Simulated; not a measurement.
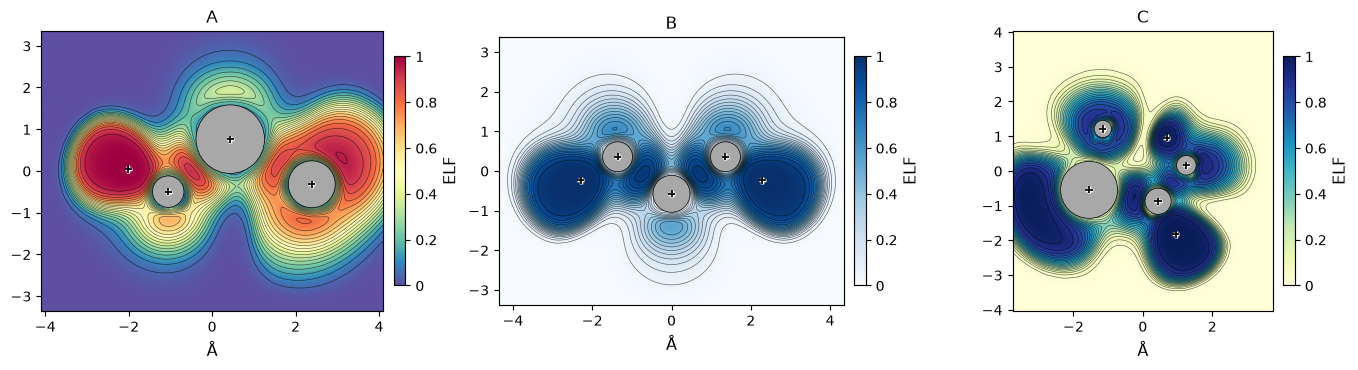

The ELF of 3 systems, each on a plane through atoms (crosses mark nuclei in the plane; grey discs cover the cores).

Level of theory: isolated molecule in a Gaussian basis; Kohn-Sham density functional theory, functional PBE0.

System 1: C2H8B (charge −1), the plane of atoms B3, C1 and H6. Geometry: B3LYP-D3(BJ)/def2-SVPD.

```xyz
11

C    -2.3244    0.1240    0.0298
C    -0.2237    1.8377   -0.1897
B    -1.6099    1.4840    0.6342
H    -2.5881    0.2348   -1.0425
H    -1.6573   -0.7604    0.0967
H    -3.2593   -0.1451    0.5586
H    -1.3446    1.3147    1.8507
H    -2.4077    2.4512    0.5500
H     0.2848    2.7457    0.1885
H     0.5165    1.0129   -0.1307
H    -0.4144    2.0085   -1.2696
```

System 2: CH2F2GeO, the plane of atoms C1, Ge4 and F3. Geometry: PBE0-D3(BJ)/def2-SVP.

```yaml
atoms:
  - { symbol: C, position_ang: [-1.0501, -0.4770, -1.3608] }
  - { symbol: F, position_ang: [-1.7872, -0.4396, -0.0298] }
  - { symbol: F, position_ang: [1.0877, -0.7277, 0.1350] }
  - { symbol: Ge, position_ang: [0.0752, 0.7212, -0.1949] }
  - { symbol: O, position_ang: [-0.6187, -1.7078, -1.6077] }
  - { symbol: H, position_ang: [-1.8073, -0.1603, -2.0890] }
  - { symbol: H, position_ang: [0.1882, -1.8355, -1.0715] }
```

System 3: CH6GeS (SMILES [CH3][GeH2][SH]), the plane of atoms Ge2, C1 and H5. Geometry: PBE0-D3(BJ)/def2-SVP.

| atom | x (Å) | y (Å) | z (Å) |
| --- | --- | --- | --- |
| C | -0.7635 | 0.6212 | -1.4784 |
| Ge | 0.2399 | -0.2658 | -0.0633 |
| S | -0.5374 | -2.3339 | 0.2820 |
| H | -0.7241 | 0.0193 | -2.3970 |
| H | -0.3393 | 1.6161 | -1.6816 |
| H | -1.8153 | 0.7424 | -1.1816 |
| H | 0.1686 | 0.5423 | 1.2483 |
| H | 1.7084 | -0.4864 | -0.4648 |
| H | -1.7608 | -1.9223 | 0.6810 |

Question: Match each panel to its system.

Answer: Panel A is system 3, CH6GeS: the plane holds C, Ge, S and H. C–Ge (1.95 Å): the ELF peaks at about 0.90 in the valence shell of C, 0.7 Å from its nucleus, and is about 0.70 at the midpoint. Panel B is system 1, C2H8B: the plane holds C, B and H. C–B (1.65 Å): the ELF peaks at about 0.95 between the atoms, as expected for a shared electron pair. Panel C is system 2, CH2F2GeO: the plane holds C, F, Ge, O and H. C–O (1.33 Å): the ELF peaks at about 0.90 between the atoms: a shared but strongly polarised pair.

Time and hardware: 3 timed runs behind this (inputs of 7 to 11 atoms) took 2.5 to 16 s of wall time each, on 1 to 2 threads of Arm Neoverse V1 or Arm Neoverse V2. Launch command of the longest: `dft run input.yaml --threads 1 --pin off --max-ram 2610MiB --events-out events.jsonl --progress --plain --runs-dir runs`. The hosts were shared, and the program was a development build.
